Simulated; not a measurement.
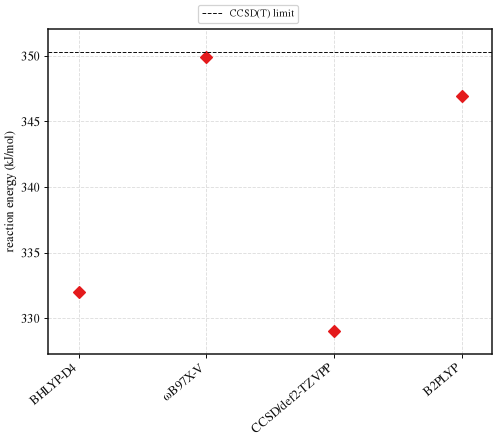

Electronic reaction energy of Cl⁻ ([Cl-]) → Cl ([Cl]) [doublet] (SMILES in brackets) at several levels (functionals in def2-TZVPP, with diffuse functions for anions, unless a basis is named), isolated molecules at PBE0-D4 triple-zeta geometries, minima by their frequencies, no zero-point or thermal terms. The line is frozen-core CCSD(T) at the basis limit (scheme: direct). B2PLYP holds a correlation term that converges slowly with the basis, so part of the distance to the limit is basis error. No dispersion term is added to B2PLYP. The distance of CCSD/def2-TZVPP to the limit includes basis error. The limit lies 12.9 kJ/mol from CCSD(T)/def2-TZVPP, so the line itself is uncertain by a part of that.

**Which level comes closest to the line (CCSD(T) limit), and which misses most?**

Closest ωB97X-V (349.9 kJ/mol), against 350.3 kJ/mol; farthest CCSD/def2-TZVPP (329.0 kJ/mol).

**Give the values.**

| level | kJ/mol | less CCSD(T) limit |
| --- | --- | --- |
| BHLYP-D4 | 332.0 | −18.3 |
| ωB97X-V | 349.9 | −0.4 |
| CCSD/def2-TZVPP | 329.0 | −21.3 |
| B2PLYP | 346.9 | −3.4 |
| CCSD(T) limit | 350.3 | 0.0 |
